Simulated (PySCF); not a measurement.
SiH₃Br: geometry relaxation

The run: geometry relaxation of SiH₃Br, SMILES [SiH3]Br. Method and program: HF/def2-SVP, RHF (PySCF 2.14.0).

The geometry comes from this level: PBE0-D4/def2-TZVP. Figures and captions count atoms from 1; the log counts them from 0 in places.

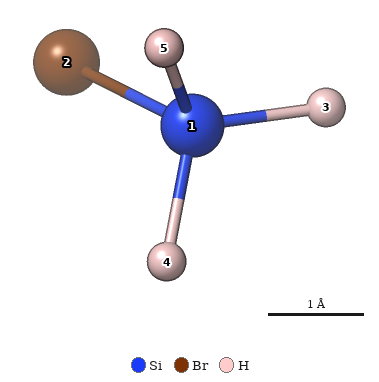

The structure as given in the input (ball-and-stick view, seen at a tilt; atoms are numbered from 1 in the order of the input). Bond lengths as drawn: Br–Si 2.22 Å and H–Si 1.48 Å.

The input (calc.py)
```python
from pyscf import gto
from pyscf.geomopt.geometric_solver import kernel as optimise

molecule = gto.M(
    atom='''
Si  -0.147420   0.056100  -0.043220
Br   1.853020  -0.705130   0.543250
H   -1.064550  -0.105170   1.107850
H   -0.625550  -0.731350  -1.202270
H   -0.015510   1.485560  -0.405610
''',
    spin=0,
    max_memory=1860,
    charge=0,
    basis='def2-svp',
    verbose=3,
)

myscf = molecule.RHF()
myscf.conv_tol = 1e-10
converged, mol_eq = optimise(myscf, maxsteps=60, convergence_set='GAU_TIGHT')
print('converged:', converged)
print(mol_eq.tostring())

myscf.reset(mol_eq)
molecule = mol_eq
myscf.kernel()
if not myscf.converged:
    myscf = myscf.newton().run(myscf.mo_coeff, myscf.mo_occ)
energy = myscf.e_tot
print('Final energy', energy)
```

Command:
```bash
OMP_NUM_THREADS=1 python calc.py
```

The program's output
```
#|     Arguments passed to driver run_optimizer():      |#
convergence_set           GAU_TIGHT
customengine              <pyscf.geomopt.geometric_solver.PySCFEngine object>
maxiter                   60
----------------------------------------------------------
Custom engine selected.
Bonds will be generated from interatomic distances less than 1.20 times sum of covalent radii
15 internal coordinates being used (instead of 15 Cartesians)
Internal coordinate system (atoms numbered from 1):
Distance 1-2
Distance 1-3
Distance 1-4
Distance 1-5
Angle 2-1-3
Angle 2-1-4
Angle 2-1-5
Angle 3-1-4
Angle 3-1-5
Angle 4-1-5
Translation-X 1-5
Translation-Y 1-5
Translation-Z 1-5
Rotation-A 1-5
Rotation-B 1-5
Rotation-C 1-5
<class 'geometric.internal.Distance'> : 4
<class 'geometric.internal.Angle'> : 6
<class 'geometric.internal.TranslationX'> : 1
<class 'geometric.internal.TranslationY'> : 1
<class 'geometric.internal.TranslationZ'> : 1
<class 'geometric.internal.RotationA'> : 1
<class 'geometric.internal.RotationB'> : 1
<class 'geometric.internal.RotationC'> : 1
> ===== Optimization Info: ====
> Job type: Energy minimization
> Maximum number of optimization cycles: 60
> Initial / maximum trust radius (Angstrom): 0.100 / 0.300
> Convergence Criteria:
> Will converge when all 5 criteria are reached:
>  |Delta-E| < 1.00e-06
>  RMS-Grad  < 1.00e-05
>  Max-Grad  < 1.50e-05
>  RMS-Disp  < 4.00e-05
>  Max-Disp  < 6.00e-05
> === End Optimization Info ===

Geometry optimization cycle 1
Cartesian coordinates (Angstrom)
 Atom        New coordinates             dX        dY        dZ
  Si  -0.147420   0.056100  -0.043220    0.000000  0.000000  0.000000
  Br   1.853020  -0.705130   0.543250    0.000000  0.000000  0.000000
   H  -1.064550  -0.105170   1.107850    0.000000  0.000000  0.000000
   H  -0.625550  -0.731350  -1.202270    0.000000  0.000000  0.000000
   H  -0.015510   1.485560  -0.405610    0.000000  0.000000  0.000000

WARN: Mole.unit (angstrom) is changed to Bohr

converged SCF energy = -2862.72754413129
--------------- RHF_Scanner gradients ---------------
         x                y                z
0 Si     0.0067780885    -0.0025784856     0.0019852522
1 Br    -0.0053986426     0.0020543530    -0.0015830595
2 H    -0.0013841793    -0.0004236783     0.0022390936
3 H    -0.0005654007    -0.0015897973    -0.0020622503
4 H     0.0005701340     0.0025376082    -0.0005790361
----------------------------------------------
cycle 1: E = -2862.72754413  dE = -2862.73  norm(grad) = 0.0106636
Step    0 : Gradient = 4.769e-03/7.519e-03 (rms/max) Energy = -2862.7275441313
Hessian Eigenvalues: 5.00000e-02 5.00000e-02 5.00000e-02 ... 1.77462e-01 1.77462e-01 1.80497e-01

Geometry optimization cycle 2
Cartesian coordinates (Angstrom)
 Atom        New coordinates             dX        dY        dZ
  Si  -0.149585   0.056923  -0.043854   -0.002165  0.000823 -0.000634
  Br   1.866682  -0.710329   0.547260    0.013662 -0.005199  0.004010
   H  -1.065225  -0.101670   1.098626   -0.000675  0.003500 -0.009224
   H  -0.629024  -0.723866  -1.196815   -0.003474  0.007484  0.005455
   H  -0.022859   1.478952  -0.405218   -0.007349 -0.006608  0.000392
converged SCF energy = -2862.7276955182
--------------- RHF_Scanner gradients ---------------
         x                y                z
0 Si     0.0007317739    -0.0002784951     0.0002145572
1 Br    -0.0001874556     0.0000713397    -0.0000550297
2 H     0.0000025229     0.0001883911    -0.0005260683
3 H    -0.0001603091     0.0004203248     0.0003309351
4 H    -0.0003865321    -0.0004015605     0.0000356057
----------------------------------------------
cycle 2: E = -2862.72769552  dE = -0.000151387  norm(grad) = 0.00128
Step    1 : Displace = 1.029e-02/1.516e-02 (rms/max) Trust = 1.000e-01 (=) Grad = 5.724e-04/8.118e-04 (rms/max) E (change) = -2862.7276955182 (-1.514e-04) Quality = 0.929
Hessian Eigenvalues: 5.00000e-02 5.00000e-02 5.00000e-02 ... 1.77461e-01 1.77462e-01 2.11237e-01

Geometry optimization cycle 3
Cartesian coordinates (Angstrom)
 Atom        New coordinates             dX        dY        dZ
  Si  -0.151828   0.057776  -0.044511   -0.002243  0.000853 -0.000657
  Br   1.865446  -0.709859   0.546899   -0.001236  0.000470 -0.000361
   H  -1.064867  -0.102632   1.101028    0.000358 -0.000962  0.002402
   H  -0.627957  -0.725838  -1.198150    0.001067 -0.001972 -0.001335
   H  -0.020805   1.480563  -0.405266    0.002054  0.001610 -0.000048
converged SCF energy = -2862.72770203323
--------------- RHF_Scanner gradients ---------------
         x                y                z
0 Si     0.0002115604    -0.0000805090     0.0000619829
1 Br    -0.0000549546     0.0000209174    -0.0000161373
2 H    -0.0000467280     0.0000234539    -0.0000294453
3 H    -0.0000515600     0.0000303162    -0.0000038014
4 H    -0.0000583178     0.0000058215    -0.0000125989
----------------------------------------------
cycle 3: E = -2862.72770203  dE = -6.51504e-06  norm(grad) = 0.000263791
Step    2 : Displace = 2.388e-03/2.612e-03 (rms/max) Trust = 1.414e-01 (+) Grad = 1.180e-04/2.347e-04 (rms/max) E (change) = -2862.7277020332 (-6.515e-06) Quality = 1.138
Hessian Eigenvalues: 5.00000e-02 5.00000e-02 5.00000e-02 ... 1.77461e-01 1.77462e-01 2.13186e-01

Geometry optimization cycle 4
Cartesian coordinates (Angstrom)
 Atom        New coordinates             dX        dY        dZ
  Si  -0.152382   0.057987  -0.044674   -0.000554  0.000211 -0.000162
  Br   1.865180  -0.709758   0.546822   -0.000266  0.000101 -0.000077
   H  -1.064684  -0.102796   1.101342    0.000183 -0.000163  0.000314
   H  -0.627694  -0.726115  -1.198260    0.000263 -0.000277 -0.000110
   H  -0.020431   1.480691  -0.405230    0.000374  0.000128  0.000036
converged SCF energy = -2862.72770221068
--------------- RHF_Scanner gradients ---------------
         x                y                z
0 Si     0.0000005456    -0.0000002068     0.0000001504
1 Br    -0.0000098912     0.0000037648    -0.0000029044
2 H     0.0000043471    -0.0000003797    -0.0000022660
3 H     0.0000032601     0.0000011707     0.0000035014
4 H     0.0000017383    -0.0000043490     0.0000015186
----------------------------------------------
cycle 4: E = -2862.72770221  dE = -1.77442e-07  norm(grad) = 1.39099e-05
Step    3 : Displace = 4.333e-04/6.146e-04 (rms/max) Trust = 2.000e-01 (+) Grad = 6.221e-06/1.097e-05 (rms/max) E (change) = -2862.7277022107 (-1.774e-07) Quality = 0.984
Hessian Eigenvalues: 5.00000e-02 5.00000e-02 5.00000e-02 ... 1.77462e-01 1.80020e-01 2.13028e-01

Geometry optimization cycle 5
Cartesian coordinates (Angstrom)
 Atom        New coordinates             dX        dY        dZ
  Si  -0.152373   0.057984  -0.044671    0.000009 -0.000003  0.000003
  Br   1.865219  -0.709773   0.546833    0.000039 -0.000015  0.000011
   H  -1.064701  -0.102791   1.101341   -0.000017  0.000005 -0.000001
   H  -0.627710  -0.726112  -1.198268   -0.000016  0.000003 -0.000008
   H  -0.020445   1.480701  -0.405236   -0.000014  0.000010 -0.000006
converged SCF energy = -2862.72770221125
--------------- RHF_Scanner gradients ---------------
         x                y                z
0 Si     0.0000002997    -0.0000001136     0.0000000849
1 Br     0.0000005476    -0.0000002081     0.0000001589
2 H    -0.0000005394    -0.0000000567     0.0000005727
3 H    -0.0000003108    -0.0000003826    -0.0000006139
4 H     0.0000000029     0.0000007611    -0.0000002027
----------------------------------------------
cycle 5: E = -2862.72770221  dE = -5.72072e-10  norm(grad) = 1.52991e-06
```

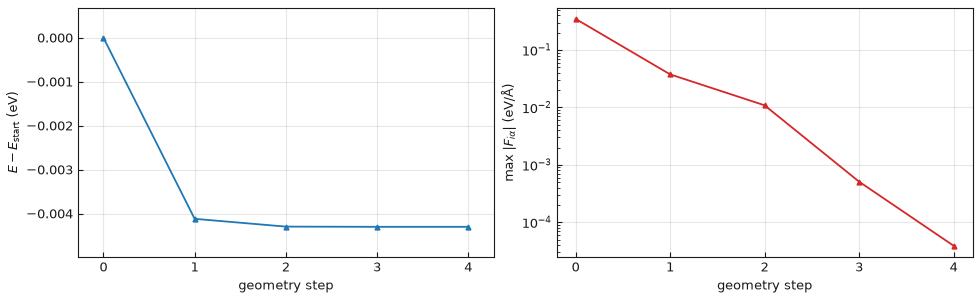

Progress of the relaxation, step by step (steps are counted from 0). The largest move after the best rigid fit is that of Br2, 0.014 Å. Largest moves by element: Br 0.014 Å, H 0.007 Å, Si 0.005 Å. Among the contacts that change: Si1–Br2 2.219 → 2.238 Å, Si1–H3 1.481 → 1.474 Å. Over 4 geometry steps the energy falls by 0.004 eV. Largest force component: 0.35 eV/Å at the start, under 0.0001 eV/Å at the end. (Atoms are counted from 1 in the order of the input.)

```
Step    4 : Displace = 2.427e-05/4.294e-05 (rms/max) Trust = 2.828e-01 (+) Grad = 6.842e-07/7.887e-07 (rms/max) E (change) = -2862.7277022112 (-5.721e-10) Quality = 0.870
Hessian Eigenvalues: 5.00000e-02 5.00000e-02 5.00000e-02 ... 1.77462e-01 1.80020e-01 2.13028e-01
Converged! =D

converged: True
Si         -0.15237255        0.05798374       -0.04467098
Br          1.86521912       -0.70977272        0.54683303
H          -1.06470128       -0.10279056        1.10134143
H          -0.62771023       -0.72611154       -1.19826762
H          -0.02044507        1.48070108       -0.40523586
converged SCF energy = -2862.72770221124
Final energy -2862.7277022112435
```

Trajectory as extended XYZ (Å, eV, eV/Å), 5 frames, from step=0 to step=4
```
5
Properties=species:S:1:pos:R:3:forces:R:3 step=0 energy=-77898.78492
Si   -0.1474    0.0561   -0.0432   -0.3485   0.1326  -0.1021
Br    1.8530   -0.7051    0.5433    0.2776  -0.1056   0.0814
H    -1.0646   -0.1052    1.1079    0.0712   0.0218  -0.1151
H    -0.6256   -0.7313   -1.2023    0.0291   0.0818   0.1060
H    -0.0155    1.4856   -0.4056   -0.0293  -0.1305   0.0298
5
Properties=species:S:1:pos:R:3:forces:R:3 step=1 energy=-77898.78904
Si   -0.1496    0.0569   -0.0439   -0.0376   0.0143  -0.0110
Br    1.8667   -0.7103    0.5473    0.0096  -0.0037   0.0028
H    -1.0652   -0.1017    1.0986   -0.0001  -0.0097   0.0271
H    -0.6290   -0.7239   -1.1968    0.0082  -0.0216  -0.0170
H    -0.0229    1.4790   -0.4052    0.0199   0.0206  -0.0018
5
Properties=species:S:1:pos:R:3:forces:R:3 step=2 energy=-77898.78922
Si   -0.1518    0.0578   -0.0445   -0.0109   0.0041  -0.0032
Br    1.8654   -0.7099    0.5469    0.0028  -0.0011   0.0008
H    -1.0649   -0.1026    1.1010    0.0024  -0.0012   0.0015
H    -0.6280   -0.7258   -1.1982    0.0027  -0.0016   0.0002
H    -0.0208    1.4806   -0.4053    0.0030  -0.0003   0.0006
5
Properties=species:S:1:pos:R:3:forces:R:3 step=3 energy=-77898.78922
Si   -0.1524    0.0580   -0.0447    0.0000   0.0000   0.0000
Br    1.8652   -0.7098    0.5468    0.0005  -0.0002   0.0001
H    -1.0647   -0.1028    1.1013   -0.0002   0.0000   0.0001
H    -0.6277   -0.7261   -1.1983   -0.0002  -0.0001  -0.0002
H    -0.0204    1.4807   -0.4052   -0.0001   0.0002  -0.0001
5
Properties=species:S:1:pos:R:3:forces:R:3 step=4 energy=-77898.78922
Si   -0.1524    0.0580   -0.0447    0.0000   0.0000   0.0000
Br    1.8652   -0.7098    0.5468    0.0000   0.0000   0.0000
H    -1.0647   -0.1028    1.1013    0.0000   0.0000   0.0000
H    -0.6277   -0.7261   -1.1983    0.0000   0.0000   0.0000
H    -0.0204    1.4807   -0.4052    0.0000   0.0000   0.0000
```

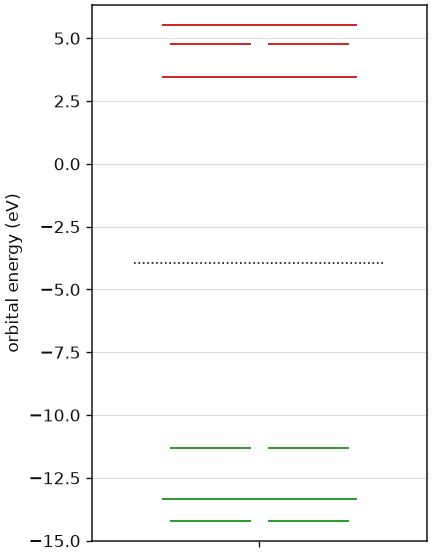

Orbital energies near the frontier; the dotted line parts filled from empty levels, and levels within 0.02 eV of each other stand side by side. Highest filled −11.32 eV, lowest empty 3.44 eV, 14.76 eV apart.

Key numbers

```csv
quantity,value
outcome,converged
total energy,−2862.727702 hartree
basis functions,65
HOMO,−11.32 eV
LUMO,3.44 eV
dipole moment,1.75 D
hardware,"1 thread of Arm Neoverse V1, 24 GiB of memory available, shared host"
wall time,13 s
peak memory,0.15 GiB
```
